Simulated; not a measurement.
CH5Al

Input

```
crystal:
  periodic: [false, false, false]
  atoms:
    - {symbol: Al, position_ang: [-0.083377, 0.839813, 0.633305]}
    - {symbol: C, position_ang: [0.090829, -0.703771, -0.545935]}
    - {symbol: H, position_ang: [0.978585, 2.023096, 0.613275]}
    - {symbol: H, position_ang: [-1.310374, 0.929732, 1.641425]}
    - {symbol: H, position_ang: [0.973958, -0.660222, -1.186783]}
    - {symbol: H, position_ang: [0.140223, -1.631046, 0.035512]}
    - {symbol: H, position_ang: [-0.789945, -0.797701, -1.190899]}
basis:
  gaussian: {orbitals: def2-TZVPP}
hamiltonian: {xc: pbe0, dispersion: d4}
output: {orbitals: {seedname: orbitals}}
```

Launched as:

```sh
dft run in.yaml --threads 2 --pin off --events-out ev --progress --plain --max-ram 4352MiB
```

The reactant side of a reaction path; geometry: PBE0-D4/def2-TZVP.

Level of theory: RKS PBE0-D4/def2-TZVPP.

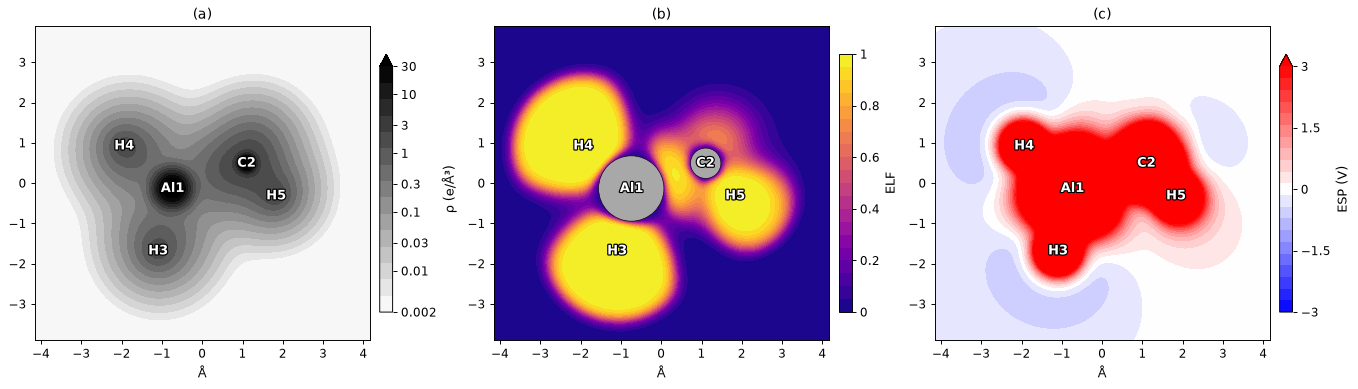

Figure 1. (a) electron density; (b) ELF; (c) molecular electrostatic potential on the plane of atoms C2, Al1 and H4. Grey discs cover the atomic cores in the ELF map.

> Interpret the plot.

Atoms in the plane: Al, C and H.
C–Al (1.95 Å): ρ is about 0.72 e/Å³ halfway; the ELF peaks at about 0.95 between the atoms (a polar covalent bond).
C–H (1.09 Å): ρ at the midpoint is about 1.9 e/Å³; the ELF climbs to about 1 towards the hydrogen, as it does in any bond to H (an ordinary covalent bond to hydrogen).
Al–H (1.59 Å): the density is about 0.55 e/Å³ at the midpoint; the ELF climbs to about 1 towards the hydrogen.
In this plane, outside the dense part of the molecule, the potential is most negative (−0.6 V) near H4.

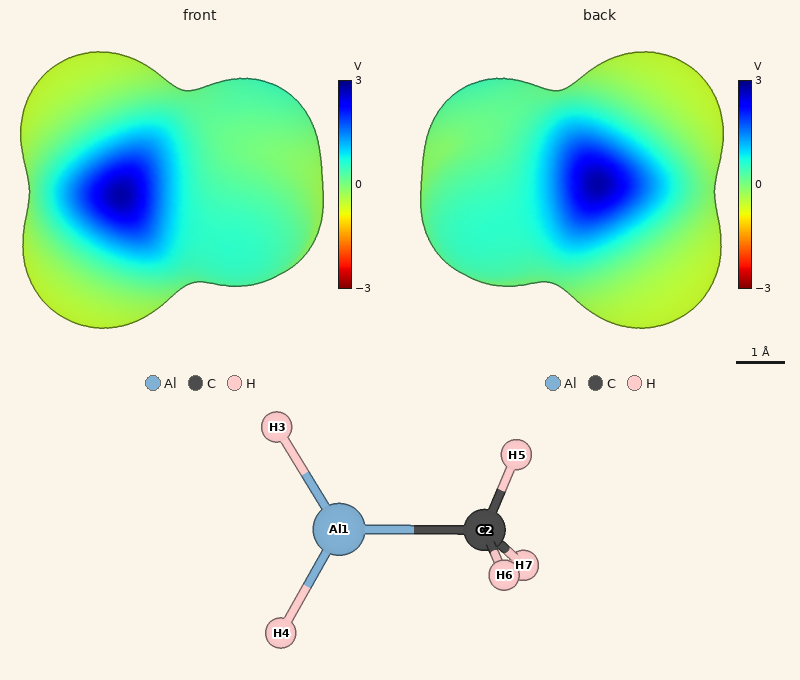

Figure 2. The electrostatic potential painted on the density surface at 0.001 e/bohr³, seen from the front and from behind; the colour scale runs from red (negative) to blue (positive). The bare structure is drawn below in the same view.

> Which sites attract a positive test charge, and which a negative one?

A positive charge is drawn to the negative regions and a negative charge to the positive ones. The most negative region (about −0.6 V) lies over H3 and H4, the most positive (about +2.7 V) over Al1.

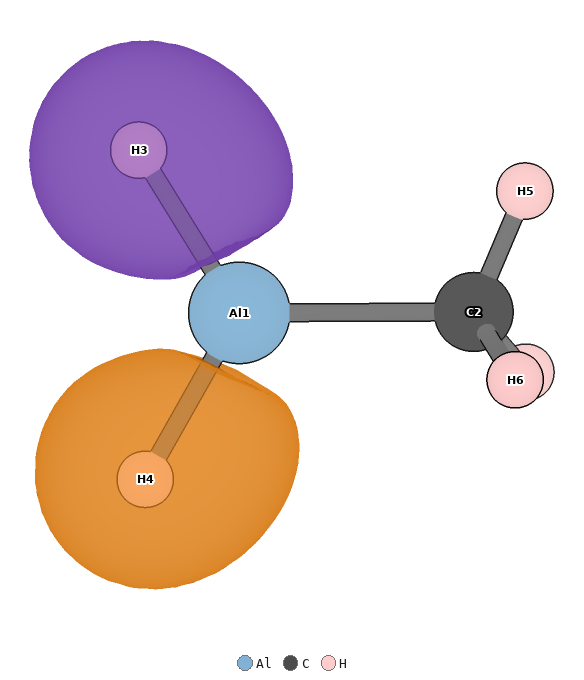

Figure 3. The HOMO−1 at ±0.15 Å⁻³ᐟ² (orange and purple are the two phases), seen across its widest extent.

> Where does this orbital lie, and at what energy?

By Hirshfeld shares it lies mainly on Al1 (about 35 %), H4 (about 30 %) and H3 (about 30 %). Its energy is −8.24 eV.

The PBE0-D4/def2-TZVPP run behind this (7 atoms in its input) took 1.7 s of wall time on 2 threads of Intel Xeon Platinum 8375C. The host was shared, and the program was a development build.
